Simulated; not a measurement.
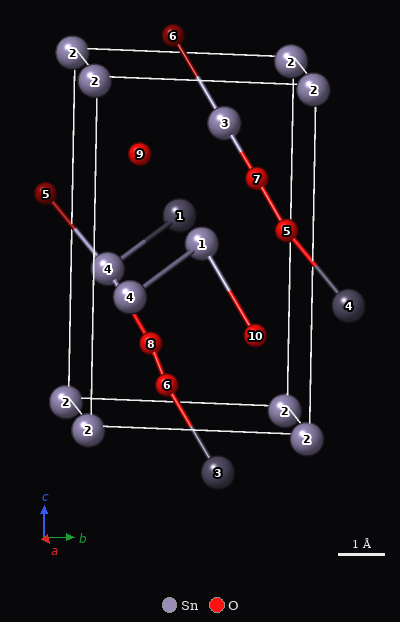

**Figure 1.** The input geometry (ball-and-stick view of the cell of the calculation, seen at an oblique angle; neighbours outside the cell are drawn fainter; atoms are numbered from 1 in the order of the input).

## Sn$_{2}$O$_{3}$: geometry relaxation (part 1 of 2)

Sn$_{2}$O$_{3}$ (P1, 10 atoms in the cell), computed with DFT PBE, scalar-relativistic, plane waves, PAW.

The structure was made by a generator, so it may or may not be a known phase. The run did not end well. Figures and captions count atoms from 1; the log counts them from 0 in places.

**Input**
```yaml
crystal:
  lattice:
    - [2.7751918495, -2.8856746787, 2.7657966911]
    - [-2.8458707345, -2.893012431, 2.8311265984]
    - [0.0560033804, -5.5826902441, -5.3947725465]
  atoms:
    - { symbol: Sn, position: [0.5039513319, 0.5439091294, 0.4943996635] }
    - { symbol: Sn, position: [-0.0151073469, -0.0091651024, -0.0146742131] }
    - { symbol: Sn, position: [0.6523315182, 0.6215592145, 0.8531696697] }
    - { symbol: Sn, position: [0.057626914, 0.1624998817, 0.3767346232] }
    - { symbol: O, position: [0.9443024502, 0.884779169, 0.5760048439] }
    - { symbol: O, position: [0.4670051291, 0.3999409557, 0.0830851382] }
    - { symbol: O, position: [0.8165264698, 0.7581017573, 0.7113680286] }
    - { symbol: O, position: [0.3438123956, 0.3361591037, 0.1907104546] }
    - { symbol: O, position: [0.2372209202, 0.2804714322, 0.7226863827] }
    - { symbol: O, position: [0.7423302178, 0.7717444589, 0.2565154088] }
basis:
  ecutwfc: 420
kpoints:
  mp_grid: { grid: [4, 4, 2] }
hamiltonian:
  xc: pbe
scf:
  occupations: { method: gaussian, width: 0.1 }
  lower_state_search: "off"
output:
  forces: true
  stress: true
  eigenvalues: true
relax:
  adjacent_minimum: "off"
  f_tol: 0.025
  max_steps: 60
  cell: { stress_tol: 0.25 }
```

Run on 1 thread of Arm Neoverse V1, 24 GiB of memory available, shared host.

Launched with:
```bash
dft run input.yaml --threads 1 --pin off --max-ram 2560MiB --backend cpu --events-out ev --progress --plain --runs-dir out
```

**The program's output**
```
Engine: dft, aarch64-unknown-linux-gnu
Pseudopotentials: kind: paw
Pseudopotential: Sn, paw, valence charge 14, recommended cutoff 420 eV (normal), Sn.paw
Pseudopotential: O, paw, valence charge 6, recommended cutoff 420 eV (normal), O.paw
Functional definition: PBE
  parameter kappa = 0.804
  parameter beta = 0.06672455060314922
  exchange = pbe_x(kappa = kappa, mu = beta*pi^2/3)
  correlation = pbe_c(beta = beta)
Crystal: 10 atoms, lattice volume = 175.411 Å³
Basis set: ecut = 420 eV, 3423 PW (Γ), exchange–correlation on 72×72×108 points (8 copies of the dense FFT grid, shifted against one another)
Bands: 56, of which v1, the nominal top of the filled ones, is band 46 counted from 1 (45 counted from 0)
Symmetry: 1 space group operations
Space group: P1 (ITA 1), of the structure as read, at distance tolerance 5.6e-5 Å
k-points: 20 of 32 (time reversal used)
Non-local potential: Sn, projectors of the file, l = 0: 2, l = 1: 2, l = 2: 2, l = 3: 2
Non-local potential: O, projectors of the file, l = 0: 2, l = 1: 2, l = 2: 1
PAW form: soft (Blöchl's): semilocal exchange-correlation on the pseudo side does not see the compensation charge
PAW one-centre angular grid: Sn, 590 points (default); XC on 64 Gauss nodes
PAW one-centre angular grid: O, 110 points (default); XC on 64 Gauss nodes
Initial density: superposition of atomic densities (neutral atoms: chi_scale 0, normalization atom), corrected by the library's trained network
Initial wavefunctions: pseudopotential atomic-orbital guess
Functional: x = pbe(κ = 0.804, μ = 0.2195149727645171), c = pbe(β = 0.06672455060314922)
SCF iter   1: F=—  HF=-27480.487720 eV  |F-HF|=—  |Δ(HF+E_count)|=         —  Δρ=1.01e-2  dr2=2.50e-1  ethr=1.77e-3  ⟨swp⟩=7.3  Hψ=5008  notcnv=0
preconditioner: auto → Resta (q_TF=auto, 2.450 Å⁻¹)  ε∞=3.7  [insulator: Δε(μ)=0.275 eV  Ē_g=16.214 eV  σ=0.100 eV  W_gap=0.95  n_scr=42 (ndim 8)  ℏωp=26.6 eV  f_vac=0.010  D(μ)=0.21/eV (n_scr^D=0)  ε∞_Penn≈3.7]
SCF iter   2: F=—  HF=-27480.460969 eV  |F-HF|=—  |Δ(HF+E_count)|=   2.68e-2  Δρ=4.57e-3  dr2=4.65e-2  ethr=2.72e-4  ⟨swp⟩=1.4  Hψ=1316  notcnv=0
SCF iter   3: F=—  HF=-27480.455707 eV  |F-HF|=—  |Δ(HF+E_count)|=   5.26e-3  Δρ=7.76e-4  dr2=9.86e-4  ethr=5.06e-5  ⟨swp⟩=1.9  Hψ=1280  notcnv=0
SCF iter   4: F=—  HF=-27480.455832 eV  |F-HF|=—  |Δ(HF+E_count)|=   1.25e-4  Δρ=2.31e-4  dr2=9.73e-5  ethr=1.07e-6  ⟨swp⟩=2.2  Hψ=1669  notcnv=0
SCF iter   5: F=—  HF=-27480.456026 eV  |F-HF|=—  |Δ(HF+E_count)|=   1.94e-4  Δρ=5.10e-5  dr2=5.32e-6  ethr=1.06e-7  ⟨swp⟩=2.1  Hψ=1921  notcnv=0
SCF iter   6: F=—  HF=-27480.456029 eV  |F-HF|=—  |Δ(HF+E_count)|=   2.67e-6  Δρ=1.62e-5  dr2=4.62e-7  ethr=5.78e-9  ⟨swp⟩=2.0  Hψ=1963  notcnv=0
SCF iter   7: F=-27480.456029 eV  HF=-27480.456029 eV  |F-HF|=2.06e-8  |Δ(HF+E_count)|=   2.82e-7  Δρ=6.01e-6  dr2=7.88e-8  ethr=1.09e-10  ⟨swp⟩=11.0  Hψ=5700  notcnv=0
SCF 1 converged in 7 iterations: F = -27480.456029 eV  dr2 = 7.88e-8
  greatest PAW one-centre occupation: 0.994 electrons in one spin orbital (limit 2), on the Sn atom at site 2 (counted from 0), in its partial waves of l = 2
relax step   1: F+E_penalty+E_count = -27480.45602885 eV  Δ(F+E_penalty+E_count) = +0.000e0 eV  max|allowed force component| = 1.952e1 eV/Å  Δτ_max = 0.0000 Å  P = +13.308 GPa  Ω = 175.411 Å³  (7 SCF iters, dr2 threshold 1.00e-7 eV, accepted)
Crystal: 10 atoms, lattice volume = 178.459 Å³
Basis set: ecut = 420 eV, 3481 PW (Γ), exchange–correlation on 72×72×108 points (8 copies of the dense FFT grid, shifted against one another)
Initial density: handed on by an earlier stage of this run
Initial wavefunctions: those handed on with the density
iter 1 solved again at ethr=2.80e-3 eV; its pass at ethr=3.10e-3 eV (dr2=2.57e0 eV) is discarded
SCF iter   1: F=—  HF=-27484.658895 eV  |F-HF|=—  |Δ(HF+E_count)|=         —  Δρ=3.60e-2  dr2=2.57e0  ethr=2.80e-3  ⟨swp⟩=1.0  Hψ=5742  notcnv=0
preconditioner: auto → Resta (q_TF=auto, 2.443 Å⁻¹)  ε∞=3.6  [insulator: Δε(μ)=0.537 eV  Ē_g=16.412 eV  σ=0.100 eV  W_gap=1.00  n_scr=42 (ndim 8)  ℏωp=26.7 eV  f_vac=0.012  D(μ)=0.00/eV (n_scr^D=0)  ε∞_Penn≈3.6]
SCF iter   2: F=—  HF=-27484.810867 eV  |F-HF|=—  |Δ(HF+E_count)|=   1.52e-1  Δρ=4.75e-2  dr2=5.87e0  ethr=2.80e-3  ⟨swp⟩=3.0  Hψ=1725  notcnv=0  recentre
SCF iter   3: F=—  HF=-27484.442712 eV  |F-HF|=—  |Δ(HF+E_count)|=   3.68e-1  Δρ=2.31e-2  dr2=1.07e0  ethr=2.80e-3  ⟨swp⟩=2.0  Hψ=1446  notcnv=0  defer=66
SCF iter   4: F=—  HF=-27484.361665 eV  |F-HF|=—  |Δ(HF+E_count)|=   8.10e-2  Δρ=1.05e-2  dr2=1.92e-1  ethr=1.17e-3  ⟨swp⟩=2.0  Hψ=1255  notcnv=0  defer=66
SCF iter   5: F=—  HF=-27484.347720 eV  |F-HF|=—  |Δ(HF+E_count)|=   1.39e-2  Δρ=3.01e-3  dr2=1.33e-2  ethr=2.09e-4  ⟨swp⟩=1.4  Hψ=1254  notcnv=0  defer=62
SCF iter   6: F=—  HF=-27484.346726 eV  |F-HF|=—  |Δ(HF+E_count)|=   9.94e-4  Δρ=1.49e-3  dr2=4.26e-3  ethr=1.45e-5  ⟨swp⟩=2.6  Hψ=1777  notcnv=0  defer=62
SCF iter   7: F=—  HF=-27484.346861 eV  |F-HF|=—  |Δ(HF+E_count)|=   1.35e-4  Δρ=1.19e-3  dr2=3.04e-3  ethr=4.63e-6  ⟨swp⟩=2.1  Hψ=1498  notcnv=0  defer=62
SCF iter   8: F=—  HF=-27484.346722 eV  |F-HF|=—  |Δ(HF+E_count)|=   1.39e-4  Δρ=4.62e-4  dr2=3.67e-4  ethr=3.30e-6  ⟨swp⟩=2.0  Hψ=1166  notcnv=0  defer=62
SCF iter   9: F=—  HF=-27484.346916 eV  |F-HF|=—  |Δ(HF+E_count)|=   1.94e-4  Δρ=2.37e-4  dr2=7.64e-5  ethr=3.99e-7  ⟨swp⟩=2.0  Hψ=1453  notcnv=0  defer=62
SCF iter  10: F=—  HF=-27484.346932 eV  |F-HF|=—  |Δ(HF+E_count)|=   1.68e-5  Δρ=6.33e-5  dr2=5.52e-6  ethr=8.31e-8  ⟨swp⟩=2.5  Hψ=1464  notcnv=0  defer=62
SCF iter  11: F=—  HF=-27484.346936 eV  |F-HF|=—  |Δ(HF+E_count)|=   3.96e-6  Δρ=4.43e-5  dr2=3.02e-6  ethr=6.00e-9  ⟨swp⟩=2.0  Hψ=1978  notcnv=0  defer=62
SCF iter  12: F=-27484.346936 eV  HF=-27484.346936 eV  |F-HF|=5.53e-7  |Δ(HF+E_count)|=   1.44e-7  Δρ=1.85e-5  dr2=8.87e-7  ethr=1.09e-9  ⟨swp⟩=10.2  Hψ=5216  notcnv=0
SCF 2 converged in 12 iterations: F = -27484.346936 eV  dr2 = 8.87e-7
  greatest PAW one-centre occupation: 0.993 electrons in one spin orbital (limit 2), on the Sn atom at site 3 (counted from 0), in its partial waves of l = 2
relax step   2: F+E_penalty+E_count = -27484.34693576 eV  Δ(F+E_penalty+E_count) = -3.891e0 eV  max|allowed force component| = 6.207e0 eV/Å  Δτ_max = 0.1983 Å  P = +2.876 GPa  Ω = 178.459 Å³  energy of the carried Pulay correction = -9.638e-3 eV  (12 SCF iters, dr2 threshold 1.00e-6 eV, accepted)
[... from here on the SCF iterations and repeated set-up lines of each step are left out, up to the last step ...]
SCF 3 converged in 11 iterations: F = -27486.094956 eV  dr2 = 5.76e-7
relax step   3: F+E_penalty+E_count = -27486.09495587 eV  Δ(F+E_penalty+E_count) = -1.748e0 eV  max|allowed force component| = 2.322e0 eV/Å  Δτ_max = 0.1983 Å  P = +0.475 GPa  Ω = 177.553 Å³  energy of the carried Pulay correction = -6.791e-3 eV  (11 SCF iters, dr2 threshold 1.00e-6 eV, accepted)
SCF 4 converged in 10 iterations: F = -27487.600023 eV  dr2 = 7.80e-7
relax step   4: F+E_penalty+E_count = -27487.60002338 eV  Δ(F+E_penalty+E_count) = -1.505e0 eV  max|allowed force component| = 2.335e0 eV/Å  Δτ_max = 0.1953 Å  P = -0.048 GPa  Ω = 177.112 Å³  energy of the carried Pulay correction = -5.398e-3 eV  (10 SCF iters, dr2 threshold 1.00e-6 eV, accepted)
SCF 5 converged in 7 iterations: F = -27488.952256 eV  dr2 = 5.14e-7
relax step   5: F+E_penalty+E_count = -27488.95225553 eV  Δ(F+E_penalty+E_count) = -1.352e0 eV  max|allowed force component| = 1.731e0 eV/Å  Δτ_max = 0.1950 Å  P = +0.895 GPa  Ω = 177.005 Å³  energy of the carried Pulay correction = -5.060e-3 eV  (7 SCF iters, dr2 threshold 1.00e-6 eV, accepted)
SCF 6 converged in 8 iterations: F = -27489.872339 eV  dr2 = 5.84e-7
relax step   6: F+E_penalty+E_count = -27489.87233934 eV  Δ(F+E_penalty+E_count) = -9.201e-1 eV  max|allowed force component| = 1.176e0 eV/Å  Δτ_max = 0.1950 Å  P = +3.485 GPa  Ω = 177.764 Å³  energy of the carried Pulay correction = -7.457e-3 eV  (8 SCF iters, dr2 threshold 1.00e-6 eV, accepted)
SCF 7 converged in 7 iterations: F = -27490.486402 eV  dr2 = 4.65e-7
relax step   7: F+E_penalty+E_count = -27490.48640181 eV  Δ(F+E_penalty+E_count) = -6.141e-1 eV  max|allowed force component| = 1.652e0 eV/Å  Δτ_max = 0.2000 Å  P = +2.585 GPa  Ω = 179.562 Å³  energy of the carried Pulay correction = -1.309e-2 eV  (7 SCF iters, dr2 threshold 1.00e-6 eV, accepted)
SCF 8 converged in 8 iterations: F = -27491.145064 eV  dr2 = 8.28e-8
relax step   8: F+E_penalty+E_count = -27491.14506427 eV  Δ(F+E_penalty+E_count) = -6.587e-1 eV  max|allowed force component| = 1.781e0 eV/Å  Δτ_max = 0.1967 Å  P = +2.012 GPa  Ω = 182.276 Å³  energy of the carried Pulay correction = -2.148e-2 eV  (8 SCF iters, dr2 threshold 1.00e-6 eV, accepted)
SCF 9 converged in 7 iterations: F = -27491.733394 eV  dr2 = 3.81e-7
relax step   9: F+E_penalty+E_count = -27491.73339378 eV  Δ(F+E_penalty+E_count) = -5.883e-1 eV  max|allowed force component| = 1.175e0 eV/Å  Δτ_max = 0.1962 Å  P = +0.612 GPa  Ω = 184.715 Å³  energy of the carried Pulay correction = -2.891e-2 eV  (7 SCF iters, dr2 threshold 1.00e-6 eV, accepted)
SCF 10 converged in 8 iterations: F = -27492.255084 eV  dr2 = 2.81e-7
relax step  10: F+E_penalty+E_count = -27492.25508418 eV  Δ(F+E_penalty+E_count) = -5.217e-1 eV  max|allowed force component| = 9.759e-1 eV/Å  Δτ_max = 0.2000 Å  P = +0.531 GPa  Ω = 186.470 Å³  energy of the carried Pulay correction = -3.420e-2 eV  (8 SCF iters, dr2 threshold 1.00e-6 eV, accepted)
SCF 11 converged in 9 iterations: F = -27492.467874 eV  dr2 = 8.43e-8
relax step  11: F+E_penalty+E_count = -27492.46787394 eV  Δ(F+E_penalty+E_count) = -2.128e-1 eV  max|allowed force component| = 3.638e-1 eV/Å  Δτ_max = 0.2000 Å  P = -0.615 GPa  Ω = 191.337 Å³  energy of the carried Pulay correction = -4.860e-2 eV  (9 SCF iters, dr2 threshold 1.00e-6 eV, accepted)
SCF 12 converged in 9 iterations: F = -27492.586216 eV  dr2 = 3.08e-7
relax step  12: F+E_penalty+E_count = -27492.58621602 eV  Δ(F+E_penalty+E_count) = -1.183e-1 eV  max|allowed force component| = 3.050e-1 eV/Å  Δτ_max = 0.2000 Å  P = +0.519 GPa  Ω = 190.312 Å³  energy of the carried Pulay correction = -4.560e-2 eV  (9 SCF iters, dr2 threshold 1.00e-6 eV, accepted)
SCF 13 converged in 8 iterations: F = -27492.652328 eV  dr2 = 4.13e-7
relax step  13: F+E_penalty+E_count = -27492.65232758 eV  Δ(F+E_penalty+E_count) = -6.611e-2 eV  max|allowed force component| = 2.451e-1 eV/Å  Δτ_max = 0.1950 Å  P = +0.125 GPa  Ω = 189.813 Å³  energy of the carried Pulay correction = -4.413e-2 eV  (8 SCF iters, dr2 threshold 1.00e-6 eV, accepted)
SCF 14 converged in 7 iterations: F = -27492.670823 eV  dr2 = 7.28e-7
relax step  14: F+E_penalty+E_count = -27492.67082254 eV  Δ(F+E_penalty+E_count) = -1.849e-2 eV  max|allowed force component| = 4.453e-1 eV/Å  Δτ_max = 0.0627 Å  P = -0.126 GPa  Ω = 188.131 Å³  energy of the carried Pulay correction = -3.916e-2 eV  (7 SCF iters, dr2 threshold 1.00e-6 eV, accepted)
SCF 15 converged in 8 iterations: F = -27492.688023 eV  dr2 = 3.94e-7
relax step  15: F+E_penalty+E_count = -27492.68802332 eV  Δ(F+E_penalty+E_count) = -1.720e-2 eV  max|allowed force component| = 4.146e-1 eV/Å  Δτ_max = 0.2000 Å  P = +0.729 GPa  Ω = 186.848 Å³  energy of the carried Pulay correction = -3.534e-2 eV  (8 SCF iters, dr2 threshold 1.00e-6 eV, accepted)
SCF 16 converged in 7 iterations: F = -27492.692230 eV  dr2 = 1.46e-7
relax step  16: F+E_penalty+E_count = -27492.69222977 eV  Δ(F+E_penalty+E_count) = -4.206e-3 eV  max|allowed force component| = 2.524e-1 eV/Å  Δτ_max = 0.0972 Å  P = -0.356 GPa  Ω = 188.066 Å³  energy of the carried Pulay correction = -3.897e-2 eV  (7 SCF iters, dr2 threshold 1.00e-6 eV, accepted)
SCF 17 converged in 10 iterations: F = -27492.808598 eV  dr2 = 4.76e-7
relax step  17: F+E_penalty+E_count = -27492.80859756 eV  Δ(F+E_penalty+E_count) = -1.164e-1 eV  max|allowed force component| = 2.455e-1 eV/Å  Δτ_max = 0.2000 Å  P = +0.783 GPa  Ω = 184.583 Å³  energy of the carried Pulay correction = -2.852e-2 eV  (10 SCF iters, dr2 threshold 1.00e-6 eV, accepted)
SCF 18 converged in 9 iterations: F = -27492.903858 eV  dr2 = 4.07e-7
relax step  18: F+E_penalty+E_count = -27492.90385836 eV  Δ(F+E_penalty+E_count) = -9.526e-2 eV  max|allowed force component| = 5.148e-1 eV/Å  Δτ_max = 0.1902 Å  P = +0.166 GPa  Ω = 183.325 Å³  energy of the carried Pulay correction = -2.469e-2 eV  (9 SCF iters, dr2 threshold 1.00e-6 eV, accepted)
SCF 19 converged in 11 iterations: F = -27492.989069 eV  dr2 = 3.26e-7
relax step  19: F+E_penalty+E_count = -27492.98906853 eV  Δ(F+E_penalty+E_count) = -8.521e-2 eV  max|allowed force component| = 1.836e-1 eV/Å  Δτ_max = 0.2000 Å  P = -0.522 GPa  Ω = 184.132 Å³  energy of the carried Pulay correction = -2.715e-2 eV  (11 SCF iters, dr2 threshold 1.00e-6 eV, accepted)
SCF 20 converged in 9 iterations: F = -27492.982182 eV  dr2 = 7.82e-7
relax step  20: F+E_penalty+E_count = -27492.98218243 eV  Δ(F+E_penalty+E_count) = +6.886e-3 eV  max|allowed force component| = 3.420e-1 eV/Å  Δτ_max = 0.1368 Å  P = +0.168 GPa  Ω = 180.794 Å³  energy of the carried Pulay correction = -1.691e-2 eV  (9 SCF iters, dr2 threshold 1.00e-6 eV, rejected (line search))
SCF 21 converged in 15 iterations: F = -27493.019454 eV  dr2 = 9.37e-10
relax step  21: F+E_penalty+E_count = -27493.01945393 eV  Δ(F+E_penalty+E_count) = -3.039e-2 eV  max|allowed force component| = 1.026e-1 eV/Å  Δτ_max = 0.0655 Å  P = -0.039 GPa  Ω = 182.455 Å³  energy of the carried Pulay correction = -2.203e-2 eV  (15 SCF iters, accepted)
SCF 22 converged in 9 iterations: F = -27493.049265 eV  dr2 = 2.12e-7
relax step  22: F+E_penalty+E_count = -27493.04926488 eV  Δ(F+E_penalty+E_count) = -2.981e-2 eV  max|allowed force component| = 9.423e-2 eV/Å  Δτ_max = 0.1000 Å  P = +0.015 GPa  Ω = 180.955 Å³  energy of the carried Pulay correction = -1.741e-2 eV  (9 SCF iters, dr2 threshold 6.57e-7 eV, accepted)
SCF 23 converged in 9 iterations: F = -27493.085749 eV  dr2 = 2.44e-7
relax step  23: F+E_penalty+E_count = -27493.08574905 eV  Δ(F+E_penalty+E_count) = -3.648e-2 eV  max|allowed force component| = 1.572e-1 eV/Å  Δτ_max = 0.1476 Å  P = -0.252 GPa  Ω = 179.536 Å³  energy of the carried Pulay correction = -1.301e-2 eV  (9 SCF iters, dr2 threshold 5.55e-7 eV, accepted)
SCF 24 converged in 9 iterations: F = -27493.120747 eV  dr2 = 3.91e-7
relax step  24: F+E_penalty+E_count = -27493.12074681 eV  Δ(F+E_penalty+E_count) = -3.500e-2 eV  max|allowed force component| = 2.860e-1 eV/Å  Δτ_max = 0.1995 Å  P = -0.812 GPa  Ω = 176.637 Å³  energy of the carried Pulay correction = -3.898e-3 eV  (9 SCF iters, dr2 threshold 1.00e-6 eV, accepted)
Crystal: 10 atoms, lattice volume = 173.385 Å³
Basis set: ecut = 420 eV, 3381 PW (Γ), exchange–correlation on 72×72×108 points (8 copies of the dense FFT grid, shifted against one another)
iter 1 solved again at ethr=1.19e-3 eV; its pass at ethr=3.10e-3 eV (dr2=1.09e0 eV) is discarded
SCF iter   1: F=—  HF=-27493.283306 eV  |F-HF|=—  |Δ(HF+E_count)|=         —  Δρ=4.51e-2  dr2=1.10e0  ethr=1.19e-3  ⟨swp⟩=1.0  Hψ=5484  notcnv=0
preconditioner: auto → Resta (q_TF=auto, 2.455 Å⁻¹)  ε∞=3.5  [insulator: Δε(μ)=0.224 eV  Ē_g=17.244 eV  σ=0.100 eV  W_gap=0.89  n_scr=44 (ndim 8)  ℏωp=27.0 eV  f_vac=0.093  D(μ)=0.22/eV (n_scr^D=0)  ε∞_Penn≈3.5]
SCF iter   2: F=—  HF=-27493.159376 eV  |F-HF|=—  |Δ(HF+E_count)|=   1.24e-1  Δρ=2.21e-2  dr2=2.77e-1  ethr=1.19e-3  ⟨swp⟩=2.2  Hψ=1748  notcnv=0
SCF iter   3: F=—  HF=-27493.149900 eV  |F-HF|=—  |Δ(HF+E_count)|=   9.48e-3  Δρ=1.14e-2  dr2=8.32e-2  ethr=3.01e-4  ⟨swp⟩=2.0  Hψ=1765  notcnv=0  defer=15
SCF iter   4: F=—  HF=-27493.146037 eV  |F-HF|=—  |Δ(HF+E_count)|=   3.86e-3  Δρ=2.07e-3  dr2=3.17e-3  ethr=9.04e-5  ⟨swp⟩=2.0  Hψ=1760  notcnv=0  defer=19
SCF iter   5: F=—  HF=-27493.146889 eV  |F-HF|=—  |Δ(HF+E_count)|=   8.52e-4  Δρ=7.52e-4  dr2=9.94e-4  ethr=3.45e-6  ⟨swp⟩=2.0  Hψ=1496  notcnv=0  defer=19
SCF iter   6: F=—  HF=-27493.146920 eV  |F-HF|=—  |Δ(HF+E_count)|=   3.07e-5  Δρ=2.75e-4  dr2=1.14e-4  ethr=1.08e-6  ⟨swp⟩=2.0  Hψ=1554  notcnv=0  defer=19
SCF iter   7: F=—  HF=-27493.146966 eV  |F-HF|=—  |Δ(HF+E_count)|=   4.59e-5  Δρ=1.18e-4  dr2=2.32e-5  ethr=1.24e-7  ⟨swp⟩=2.0  Hψ=1441  notcnv=0  defer=19
SCF iter   8: F=—  HF=-27493.146979 eV  |F-HF|=—  |Δ(HF+E_count)|=   1.35e-5  Δρ=7.05e-5  dr2=8.19e-6  ethr=2.52e-8  ⟨swp⟩=2.0  Hψ=1506  notcnv=0  defer=19
SCF iter   9: F=-27493.146981 eV  HF=-27493.146981 eV  |F-HF|=4.68e-7  |Δ(HF+E_count)|=   1.78e-6  Δρ=2.12e-5  dr2=7.44e-7  ethr=1.09e-9  ⟨swp⟩=9.2  Hψ=5456  notcnv=0
SCF 25 converged in 9 iterations: F = -27493.146981 eV  dr2 = 7.44e-7
relax step  25: F+E_penalty+E_count = -27493.14698145 eV  Δ(F+E_penalty+E_count) = -2.623e-2 eV  max|allowed force component| = 2.898e-1 eV/Å  Δτ_max = 0.2000 Å  P = +0.664 GPa  Ω = 173.385 Å³  energy of the carried Pulay correction = +6.501e-3 eV  (9 SCF iters, dr2 threshold 1.00e-6 eV, accepted)
```

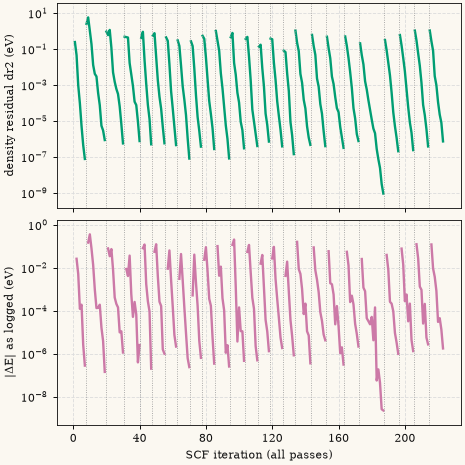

**Figure 2.** Convergence of the self-consistent field: density residual dr2 and size of the energy change against the SCF iteration. The dotted lines part the SCF passes of the relaxation: geometry steps, rejected trials and re-solves on a re-selected basis. The 25 passes take 7 to 15 iterations each, 223 in all.

Run time: the PBE cell relaxation behind this (10 atoms in its input) was stopped at its time limit after 9.8 min of wall time on one thread of Arm Neoverse V1. The machine was shared with other jobs. The program was a development build.
